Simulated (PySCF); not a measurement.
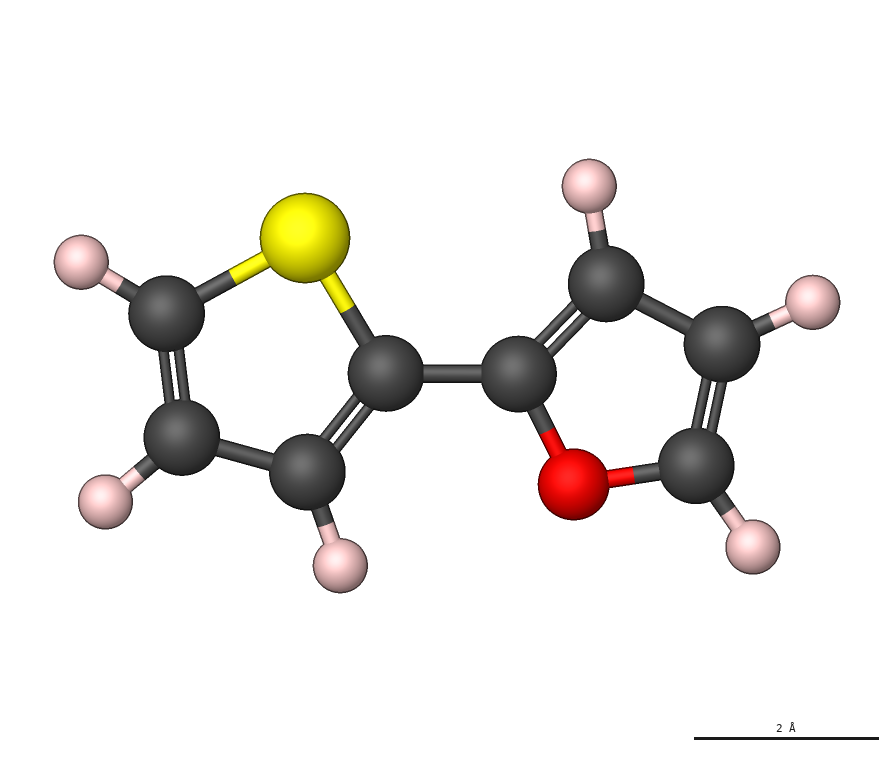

A ball-and-stick model of a molecule. Double and triple bonds are drawn as two and three sticks. Colours: carbon dark grey, oxygen red, sulfur yellow, hydrogen pink.

> Count the atoms of each element.

C₈H₆OS, 16 atoms: 8 carbon, 6 hydrogen, 1 oxygen and 1 sulfur.

> Write the SMILES.

c1coc(-c2cccs2)c1

> Give the symmetry (Schoenflies symbol).

Cs.

More results for the same structure follow; atom numbers are the same in all pictures, views and colours differ. The computed structure is the end point of a PBE0-D3(BJ)/def2-SVP optimisation. No frequency run is at hand to confirm it as a minimum.

Polarisability

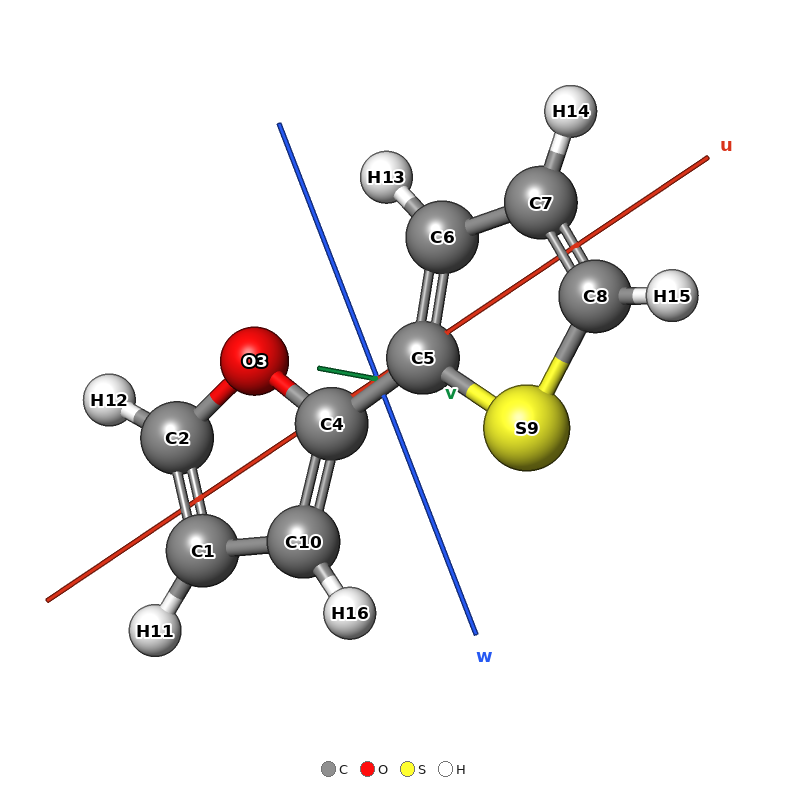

The lines u, v and w are the principal axes of the static dipole polarisability. No frequency run is at hand to confirm it as a minimum. Computed with ωB97X-D/def2-SVPD (PySCF 2.14.0).

> Along which axis is the molecule most polarisable, and along which least?

Most along u (in the molecular plane, nearly parallel to the C4–C5 bond), least along v (normal to the molecular plane).

> Give the three principal values.

u 172.9, v 66.4, w 114.2 bohr³; mean 117.8, anisotropy 92.4 bohr³.

NMR shielding

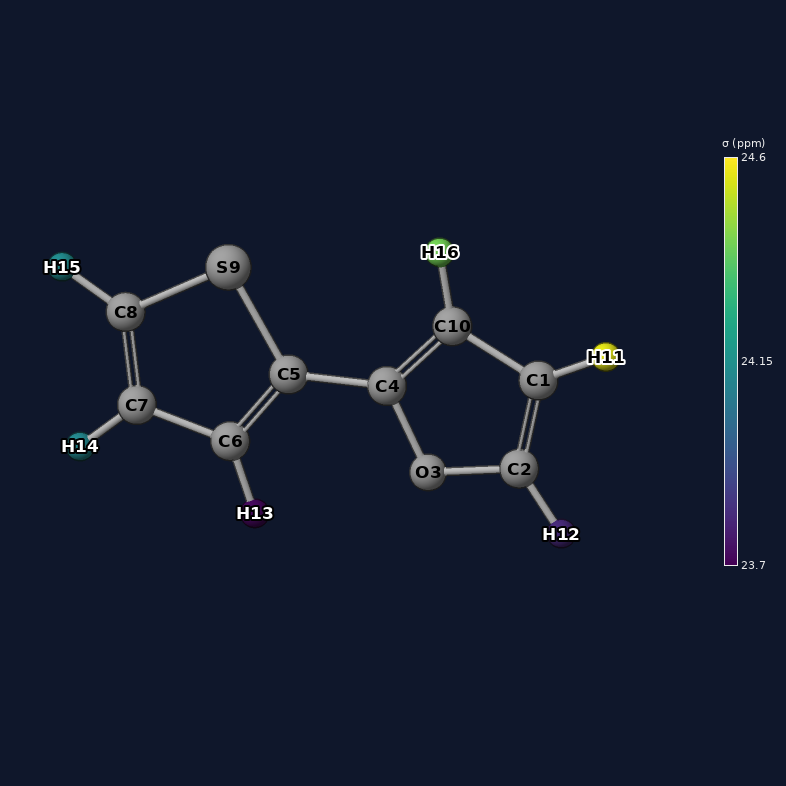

Atoms are coloured by their isotropic NMR shieldings (H only, the others grey). No frequency run is at hand to confirm it as a minimum. Level of theory: GIAO PBE0/pcSseg-1 NMR shielding, non-relativistic, IEF-PCM benzene (PySCF 2.14.0).

List the isotropic NMR shieldings of the H atoms.

| atom | σ (ppm) |
| --- | --- |
| H11 | 24.56 |
| H12 | 23.81 |
| H13 | 23.72 |
| H14 | 24.12 |
| H15 | 24.13 |
| H16 | 24.41 |

Ring current

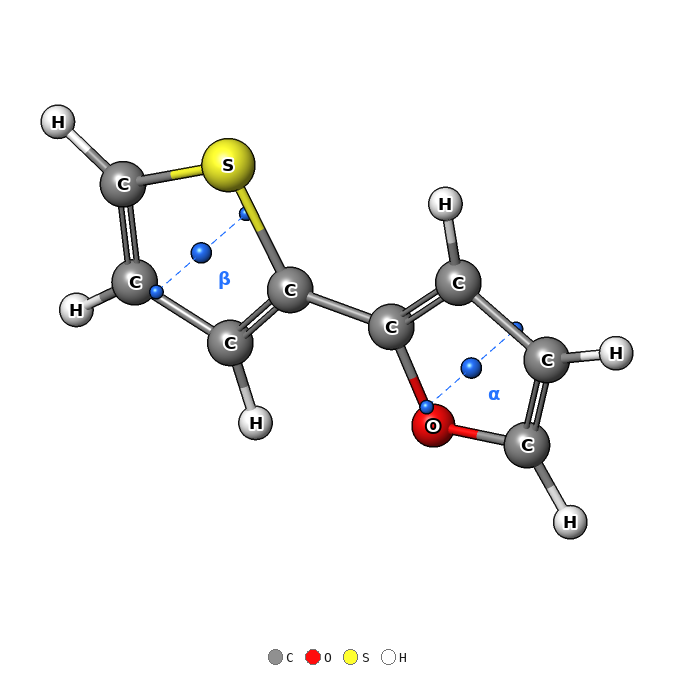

The small points mark where nucleus-independent chemical shifts (NICS) were computed: at the centre of each lettered ring and 1 Å above and below it. No frequency run is at hand to confirm it as a minimum. Level of theory: GIAO PBE0/pcSseg-1 NMR shielding, non-relativistic, IEF-PCM chloroform (PySCF 2.14.0).

Give NICS(0), NICS(1) and the out-of-plane component NICS(1)zz for each ring (means of the two sides).

| ring | members | NICS(0) | NICS(1) | NICS(1)zz |
| --- | --- | --- | --- | --- |
| α | C4O | −10.7 | −9.3 | −22.8 |
| β | C4S | −11.4 | −10.3 | −23.2 |

Values in ppm.

> What do the values say about the ring currents?

Ring α: diatropic, as in an aromatic ring. Ring β: diatropic, as in an aromatic ring. NICS is one index among several.

Wall-clock times with 16 atoms in the input: PBE0/pcSseg-1 NMR shielding (2 runs), 34 to 37 s each; TDDFT wB97X-D/def2-SVPD, 82 s; PBE0-D3(BJ)/def2-SVP geometry optimisation, 94 s. They ran on one thread (processor not recorded). Each time covers all that its run computed.
